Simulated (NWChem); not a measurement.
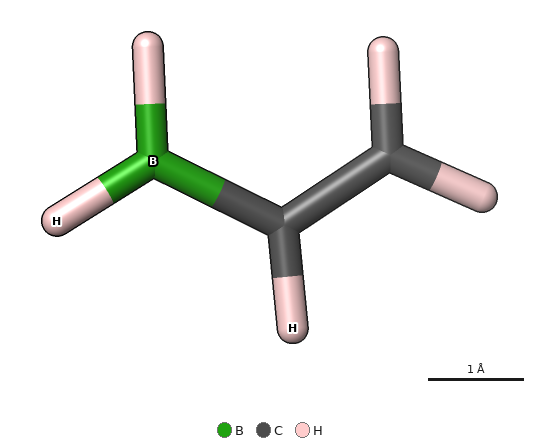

Fig. 1: The input geometry (stick view, seen at a tilt).

Run report: C₂H₅B, single-point calculation

System: C₂H₅B, SMILES BC=C.
Method: r2SCAN/cc-pVDZ, RKS (NWChem 7.3.0).

The input:
```
start c2h5b
memory total 2200 mb
charge 0

geometry units angstrom noautosym nocenter noautoz
  B     -0.630710     0.883440    -0.686940
  C      0.310490     0.280640     0.364460
  C      0.447990    -1.047160     0.472460
  H     -1.237910     0.143040    -1.407840
  H     -0.774310     2.065440    -0.806440
  H      0.885890     0.906640     1.044260
  H     -0.104210    -1.715360    -0.182440
  H      1.102790    -1.516660     1.202460
  bqO      3.571500    -2.418760     4.444740
  bqB      2.483430    -3.011320     4.954520
  bqCl     0.929730    -2.173000     5.005910
  bqH      3.414360    -1.524340     4.124690
  bqH      2.558500    -4.118570     5.380570
end

basis spherical bse
  B library cc-pVDZ
  C library cc-pVDZ
  H library cc-pVDZ
  bqO library O cc-pVDZ
  bqB library B cc-pVDZ
  bqCl library Cl cc-pVDZ
  bqH library H cc-pVDZ
end

dft
  xc r2scan
  grid fine
  convergence energy 1e-08
  iterations 100
  mulliken
  noprint "final vectors analysis"
end

task dft energy
```

Machine: 1 thread of Intel Xeon (Sapphire Rapids), 16 GiB of memory available, shared host.

Command:
```bash
nwchem c2h5b.nw > c2h5b.out
```

The program's output:
```
Northwest Computational Chemistry Package (NWChem) 7.3.0
             --------------------------------------------------------

           Job information
           ---------------

    nwchem branch   = 7.3.0
    use scalapack   = T
    input           = c2h5b.nw
    prefix          = c2h5b.
    data base       = ./c2h5b.db
    status          = startup
    nproc           =        1

           Memory information
           ------------------

    heap     =     72089594 doubles =      550.0 Mbytes
    stack    =     72089599 doubles =      550.0 Mbytes
    global   =    144179200 doubles =     1100.0 Mbytes (distinct from heap & stack)
    total    =    288358393 doubles =     2200.0 Mbytes
    verify   = yes
    hardfail = no

           Directory information
           ---------------------

  0 permanent = .
  0 scratch   = .

                                NWChem Input Module
                                -------------------

 Scaling coordinates for geometry "geometry" by  1.889725989
 (inverse scale =  0.529177249)

                             Geometry "geometry" -> ""
                             -------------------------

 Output coordinates in angstroms (scale by  1.889725989 to convert to a.u.)

  No.       Tag          Charge          X              Y              Z
 ---- ---------------- ---------- -------------- -------------- --------------
    1 B                    5.0000    -0.63071000     0.88344000    -0.68694000
    2 C                    6.0000     0.31049000     0.28064000     0.36446000
    3 C                    6.0000     0.44799000    -1.04716000     0.47246000
    4 H                    1.0000    -1.23791000     0.14304000    -1.40784000
    5 H                    1.0000    -0.77431000     2.06544000    -0.80644000
    6 H                    1.0000     0.88589000     0.90664000     1.04426000
    7 H                    1.0000    -0.10421000    -1.71536000    -0.18244000
    8 H                    1.0000     1.10279000    -1.51666000     1.20246000
    9 bqO                  0.0000     3.57150000    -2.41876000     4.44474000
   10 bqB                  0.0000     2.48343000    -3.01132000     4.95452000
   11 bqCl                 0.0000     0.92973000    -2.17300000     5.00591000
   12 bqH                  0.0000     3.41436000    -1.52434000     4.12469000
   13 bqH                  0.0000     2.55850000    -4.11857000     5.38057000

      Atomic Mass
      -----------

      B                 11.009310
      C                 12.000000
      H                  1.007825

 Effective nuclear repulsion energy (a.u.)      58.0874464161

            Nuclear Dipole moment (a.u.)
            ----------------------------
        X                 Y               Z
 ---------------- ---------------- ----------------
     2.3991583206    -0.5646879199     2.7151960949

            XYZ format geometry
            -------------------
    13
 geometry
 B                    -0.63071000     0.88344000    -0.68694000
 C                     0.31049000     0.28064000     0.36446000
 C                     0.44799000    -1.04716000     0.47246000
 H                    -1.23791000     0.14304000    -1.40784000
 H                    -0.77431000     2.06544000    -0.80644000
 H                     0.88589000     0.90664000     1.04426000
 H                    -0.10421000    -1.71536000    -0.18244000
 H                     1.10279000    -1.51666000     1.20246000
 bqO                   3.57150000    -2.41876000     4.44474000
 bqB                   2.48343000    -3.01132000     4.95452000
 bqCl                  0.92973000    -2.17300000     5.00591000
 bqH                   3.41436000    -1.52434000     4.12469000
 bqH                   2.55850000    -4.11857000     5.38057000

 ==============================================================================
                                internuclear distances
 ------------------------------------------------------------------------------
       center one      |      center two      | atomic units |  angstroms
 ------------------------------------------------------------------------------
    2 C                |   1 B                |     2.89977  |     1.53449
    3 C                |   2 C                |     2.53084  |     1.33926
    4 H                |   1 B                |     2.26498  |     1.19857
    5 H                |   1 B                |     2.26138  |     1.19667
    6 H                |   2 C                |     2.05719  |     1.08862
    7 H                |   3 C                |     2.05304  |     1.08642
    8 H                |   3 C                |     2.05459  |     1.08724
   10 bqB              |   9 bqO              |     2.53174  |     1.33974
   11 bqCl             |   9 bqO              |     5.12470  |     2.71187
   11 bqCl             |  10 bqB              |     3.33760  |     1.76618
   12 bqH              |   9 bqO              |     1.81955  |     0.96287
   12 bqH              |  10 bqB              |     3.66741  |     1.94071
   12 bqH              |  11 bqCl             |     5.13042  |     2.71490
   13 bqH              |   9 bqO              |     4.13643  |     2.18890
   13 bqH              |  10 bqB              |     2.24644  |     1.18876
   13 bqH              |  11 bqCl             |     4.84688  |     2.56486
   13 bqH              |  12 bqH              |     5.68169  |     3.00662
 ------------------------------------------------------------------------------
                         number of included internuclear distances:         17
 ==============================================================================

 ==============================================================================
                                 internuclear angles
 ------------------------------------------------------------------------------
        center 1       |       center 2       |       center 3       |  degrees
 ------------------------------------------------------------------------------
    2 C                |   1 B                |   4 H                |   118.70
    2 C                |   1 B                |   5 H                |   122.01
    4 H                |   1 B                |   5 H                |   119.29
    1 B                |   2 C                |   3 C                |   120.51
    1 B                |   2 C                |   6 H                |   121.75
    3 C                |   2 C                |   6 H                |   117.74
    2 C                |   3 C                |   7 H                |   120.60
    2 C                |   3 C                |   8 H                |   122.96
    7 H                |   3 C                |   8 H                |   116.44
    9 bqO              |  10 bqB              |  11 bqCl             |   121.04
   10 bqB              |   9 bqO              |  12 bqH              |   113.88
    9 bqO              |  10 bqB              |  13 bqH              |   119.81
   11 bqCl             |   9 bqO              |  12 bqH              |    79.96
    9 bqO              |  13 bqH              |  11 bqCl             |    69.05
   12 bqH              |   9 bqO              |  13 bqH              |   141.99
    9 bqO              |  10 bqB              |  11 bqCl             |   121.04
   10 bqB              |   9 bqO              |  12 bqH              |   113.88
    9 bqO              |  10 bqB              |  13 bqH              |   119.81
   11 bqCl             |  10 bqB              |  12 bqH              |    94.06
   11 bqCl             |  10 bqB              |  13 bqH              |   119.16
   12 bqH              |  10 bqB              |  13 bqH              |   146.79
   11 bqCl             |  10 bqB              |   9 bqO              |   121.04
   11 bqCl             |   9 bqO              |  12 bqH              |    79.96
   11 bqCl             |  13 bqH              |   9 bqO              |    69.05
   11 bqCl             |  10 bqB              |  12 bqH              |    94.06
   11 bqCl             |  10 bqB              |  13 bqH              |   119.16
   12 bqH              |  11 bqCl             |  13 bqH              |    69.36
   12 bqH              |   9 bqO              |  10 bqB              |   113.88
   12 bqH              |   9 bqO              |  11 bqCl             |    79.96
   12 bqH              |   9 bqO              |  13 bqH              |   141.99
   12 bqH              |  10 bqB              |  11 bqCl             |    94.06
   12 bqH              |  10 bqB              |  13 bqH              |   146.79
   12 bqH              |  11 bqCl             |  13 bqH              |    69.36
   13 bqH              |  10 bqB              |   9 bqO              |   119.81
    9 bqO              |  13 bqH              |  11 bqCl             |    69.05
   13 bqH              |   9 bqO              |  12 bqH              |   141.99
   13 bqH              |  10 bqB              |  11 bqCl             |   119.16
   13 bqH              |  10 bqB              |  12 bqH              |   146.79
   13 bqH              |  11 bqCl             |  12 bqH              |    69.36
 ------------------------------------------------------------------------------
                            number of included internuclear angles:         39
 ==============================================================================

                      Basis "ao basis" -> "" (spherical)
                      -----
  [basis functions not shown]

 Summary of "ao basis" -> "" (spherical)
 ------------------------------------------------------------------------------
       Tag                 Description            Shells   Functions and Types
 ---------------- ------------------------------  ------  ---------------------
 B                          cc-pVDZ                  6       14   3s2p1d
 C                          cc-pVDZ                  6       14   3s2p1d
 H                          cc-pVDZ                  3        5   2s1p
 bqO                        cc-pVDZ                  6       14   3s2p1d
 bqB                        cc-pVDZ                  6       14   3s2p1d
 bqCl                       cc-pVDZ                  8       18   4s3p1d
 bqH                        cc-pVDZ                  3        5   2s1p

                                 NWChem DFT Module
                                 -----------------

 Summary of "ao basis" -> "ao basis" (spherical)
 ------------------------------------------------------------------------------
       Tag                 Description            Shells   Functions and Types
 ---------------- ------------------------------  ------  ---------------------
 B                          cc-pVDZ                  6       14   3s2p1d
 C                          cc-pVDZ                  6       14   3s2p1d
 H                          cc-pVDZ                  3        5   2s1p
 bqO                        cc-pVDZ                  6       14   3s2p1d
 bqB                        cc-pVDZ                  6       14   3s2p1d
 bqCl                       cc-pVDZ                  8       18   4s3p1d
 bqH                        cc-pVDZ                  3        5   2s1p

  Caching 1-el integrals
  itol2e modified to match energy
  convergence criterion.
  tol_rho modified to match energy
  convergence criterion.

            General Information
            -------------------
          SCF calculation type: DFT
          Wavefunction type:  closed shell.
          No. of atoms     :    13
          No. of electrons :    22
           Alpha electrons :    11
            Beta electrons :    11
          Charge           :     0
          Spin multiplicity:     1
          Use of symmetry is: off; symmetry adaption is: off
          Maximum number of iterations: 100
          AO basis - number of functions:   123
                     number of shells:    59
          Convergence on energy requested:  1.00D-08
          Convergence on density requested:  1.00D-05
          Convergence on gradient requested:  5.00D-04

              XC Information
              --------------
                      r^2SCAN Method XC Functional
               r^2SCAN metaGGA Exchange Functional  1.000
                     r^2SCAN Correlation Potential  1.000

             Grid Information
             ----------------
          Grid used for XC integration:  fine
          Radial quadrature: Mura-Knowles
          Angular quadrature: Lebedev.
          Tag              B.-S. Rad. Rad. Pts. Rad. Cut. Ang. Pts.
          ---              ---------- --------- --------- ---------
          B                   0.85       70          17.0       590
          C                   0.70       70          16.0       590
          H                   0.35       60          18.0       590
          bqO                 0.60       70          14.0       590
          bqB                 0.85       70          17.0       590
          bqCl                1.00      123          16.0       770
          bqH                 0.35       60          16.0       590
          Grid pruning is: on
          Number of quadrature shells:   893
          Spatial weights used:  Erf1

          Convergence Information
          -----------------------
          Convergence aids based upon iterative change in
          total energy or number of iterations.
          Levelshifting, if invoked, occurs when the
          HOMO/LUMO gap drops below (HL_TOL):  1.00D-02
          DIIS, if invoked, will attempt to extrapolate
          using up to (NFOCK): 10 stored Fock matrices.

                    Damping( 0%)  Levelshifting(0.5)       DIIS
                  --------------- ------------------- ---------------
          dE  on:    start            ASAP                start
          dE off:    2 iters        100 iters           100 iters

      Screening Tolerance Information
      -------------------------------
          Density screening/tol_rho:  1.00D-11
          AO Gaussian exp screening on grid/accAOfunc:  18
          CD Gaussian exp screening on grid/accCDfunc:  20
          XC Gaussian exp screening on grid/accXCfunc:  20
          Schwarz screening/accCoul:  1.00D-09

      Superposition of Atomic Density Guess
      -------------------------------------

 Sum of atomic energies:        -102.36163393

      Non-variational initial energy
      ------------------------------

 Total energy =    -103.961048
 1-e energy   =    -250.015613
 2-e energy   =      87.967118
 HOMO         =      -0.365239
 LUMO         =      -0.081698

   Time after variat. SCF:      1.0

     ---------------------------------------------
      Total Density - Mulliken Population Analysis
     ---------------------------------------------

    Atom       Charge   Shell Charges
 -----------   ------   -------------------------------------------------------
    1 B    5     4.87   2.00  0.70  0.42  1.27  0.41  0.06
    2 C    6     6.26   2.00  0.75  0.51  2.04  0.91  0.05
    3 C    6     5.98   2.00  0.74  0.45  1.85  0.88  0.05
    4 H    1     1.06   0.73  0.31  0.01
    5 H    1     1.07   0.73  0.32  0.01
    6 H    1     0.94   0.68  0.22  0.03
    7 H    1     0.92   0.68  0.21  0.03
    8 H    1     0.92   0.68  0.20  0.03
    9 X    0    -0.00   0.00  0.00 -0.00 -0.00 -0.00 -0.00
   10 X    0     0.00  -0.00 -0.00  0.00 -0.00  0.00 -0.00
   11 X    0     0.00   0.00  0.00  0.00 -0.00 -0.00 -0.00  0.00  0.00
   12 X    0     0.00   0.00  0.00 -0.00
   13 X    0     0.00  -0.00  0.00 -0.00
   Time prior to 1st pass:      1.0

 Grid_pts file          = ./c2h5b.gridpts.0
 Record size in doubles =  12289        No. of grid_pts per rec  =   3070
 Max. records in memory =    248        Max. recs in file   = *********

           Memory utilization after 1st SCF pass:
           Heap Space remaining (MW):       35.48            35478874
          Stack Space remaining (MW):       72.09            72088620

   convergence    iter        energy       DeltaE   RMS-Dens  Diis-err    time
 ---------------- ----- ----------------- --------- --------- ---------  ------
 d= 0,ls=0.0,diis     1   -103.9232075300 -1.62D+02  4.12D-03  1.91D-01     6.3
 d= 0,ls=0.0,diis     2   -103.9322559757 -9.05D-03  2.96D-03  1.16D-01    10.0
 d= 0,ls=0.0,diis     3   -103.9344503093 -2.19D-03  1.58D-03  9.74D-02    14.2
 d= 0,ls=0.0,diis     4   -103.9485592754 -1.41D-02  3.14D-04  2.66D-03    18.2
 d= 0,ls=0.0,diis     5   -103.9489853807 -4.26D-04  7.45D-05  1.48D-04    22.2
  Resetting Diis
 d= 0,ls=0.0,diis     6   -103.9490088672 -2.35D-05  1.64D-05  5.83D-06    26.2
 d= 0,ls=0.0,diis     7   -103.9490097311 -8.64D-07  8.50D-06  3.34D-07    30.2
 d= 0,ls=0.0,diis     8   -103.9490096398  9.13D-08  5.71D-06  8.82D-07    34.3
 d= 0,ls=0.0,diis     9   -103.9490097767 -1.37D-07  1.35D-06  8.78D-08    38.6
 d= 0,ls=0.0,diis    10   -103.9490097889 -1.22D-08  1.33D-07  2.84D-10    43.0
 d= 0,ls=0.0,diis    11   -103.9490097890 -4.75D-11  2.29D-08  9.75D-12    47.4

         Total DFT energy =     -103.949009788985
      One electron energy =     -252.789117271585
           Coulomb energy =      107.405498524550
    Exchange-Corr. energy =      -16.652837458083
 Nuclear repulsion energy =       58.087446416132

 Numeric. integr. density =       21.999998894627

     Total iterative time =     46.4s

     ---------------------------------------------
      Total Density - Mulliken Population Analysis
     ---------------------------------------------

    Atom       Charge   Shell Charges
 -----------   ------   -------------------------------------------------------
    1 B    5     4.95   2.01  0.62  0.36  1.49  0.41  0.06
    2 C    6     6.06   2.01  0.67  0.51  2.05  0.77  0.05
    3 C    6     5.99   2.01  0.69  0.43  2.00  0.81  0.05
    4 H    1     1.05   0.75  0.28  0.02
    5 H    1     1.05   0.76  0.28  0.02
    6 H    1     1.00   0.76  0.21  0.03
    7 H    1     0.95   0.75  0.17  0.03
    8 H    1     0.96   0.75  0.17  0.03
    9 X    0    -0.00   0.00  0.00 -0.00 -0.00 -0.00 -0.00
   10 X    0     0.00  -0.00 -0.00  0.00 -0.00  0.00 -0.00
   11 X    0     0.00   0.00  0.00  0.00 -0.00 -0.00 -0.00  0.00  0.00
   12 X    0     0.00  -0.00  0.00 -0.00
   13 X    0    -0.00  -0.00 -0.00 -0.00

     -------------------------------------------
      Total Density - Lowdin Population Analysis
     -------------------------------------------

    Atom       Charge   Shell Charges
 -----------   ------   -------------------------------------------------------
    1 B    5     5.04   1.87  0.55  0.36  1.35  0.70  0.20
    2 C    6     6.05   1.87  0.58  0.39  1.84  1.22  0.16
    3 C    6     5.94   1.87  0.60  0.39  1.78  1.16  0.15
    4 H    1     1.03   0.63  0.36  0.04
    5 H    1     1.03   0.63  0.36  0.04
    6 H    1     0.97   0.62  0.27  0.08
    7 H    1     0.97   0.62  0.26  0.08
    8 H    1     0.97   0.62  0.27  0.08
    9 X    0     0.00   0.00  0.00  0.00  0.00  0.00  0.00
   10 X    0     0.00   0.00  0.00  0.00  0.00  0.00  0.00
   11 X    0     0.00   0.00  0.00  0.00  0.00  0.00  0.00  0.00  0.00
   12 X    0     0.00   0.00  0.00  0.00
   13 X    0     0.00   0.00  0.00  0.00

 center of mass
 --------------
 x =   0.09575592 y =   0.01934674 z =   0.10990240

 moments of inertia (a.u.)
 ------------------
         170.336436603512          47.227896742372         -47.221496506862
          47.227896742372          94.965450856036          49.511509413703
         -47.221496506862          49.511509413703         161.205213233957

     Multipole analysis of the density
     ---------------------------------

     L   x y z        total         alpha         beta         nuclear
     -   - - -        -----         -----         ----         -------
     0   0 0 0     -0.000000    -11.000000    -11.000000     22.000000

     1   1 0 0      0.274465     -1.062347     -1.062347      2.399158
     1   0 1 0     -0.370508      0.097090      0.097090     -0.564688
     1   0 0 1      0.298663     -1.208267     -1.208267      2.715196

     2   2 0 0    -15.143119    -21.704678    -21.704678     28.266237
     2   1 1 0      0.158792     13.550947     13.550947    -26.943102
     2   1 0 1      0.044399    -15.605844    -15.605844     31.256087
     2   0 2 0    -14.576985    -45.329907    -45.329907     76.082828
     2   0 1 1      0.205633     14.065932     14.065932    -27.926230
     2   0 0 2    -15.125377    -24.878355    -24.878355     34.631333

 Task  times  cpu:       47.4s     wall:       47.4s
 Total times  cpu:       47.4s     wall:       47.4s
```

Results in brief:

- outcome: converged
- total energy: −103.949010 hartree
- basis functions: 123
- dipole moment: 1.40 D
- wall time: 49 s
- peak memory: 0.12 GiB
